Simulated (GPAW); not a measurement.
# Deformation density of TiS₂

TiS₂ in the trigonal space group P3̄m1, with a = 3.414 Å and c = 6.196 Å. The map shows the electron density less that of free, spherical, neutral atoms set at the same places, in a plane through a Ti atom and its nearest S neighbour. It comes from a PBE density from GPAW (a 450 eV cutoff and 6 × 6 × 3 k-points). The geometry is the one relaxed with PBE. Red marks more electrons than in the free atoms, blue fewer; grey discs hide the 0.65 Å about each nucleus in or near the plane.

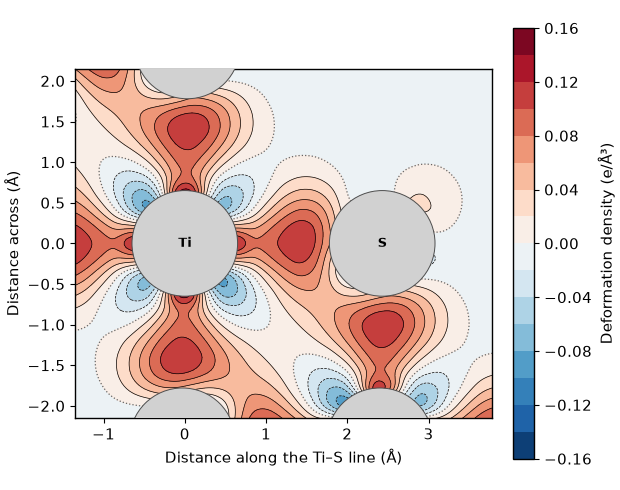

Ti and S are 2.43 Å apart. Halfway between them the deformation density is 0.111 e/Å³. Summed over the region nearest to each atom, the charges are S −0.12 e and Ti +0.24 e (positive: electrons lost).

Values given without a source come from calculations.

Cost of the run (GPAW, SCF and density, PBE, TiS2, 3 atoms, k-mesh 6×6×3, cutoff 450 eV): 5.1 s of wall time on 4 MPI ranks of Arm Neoverse V2, shared host.
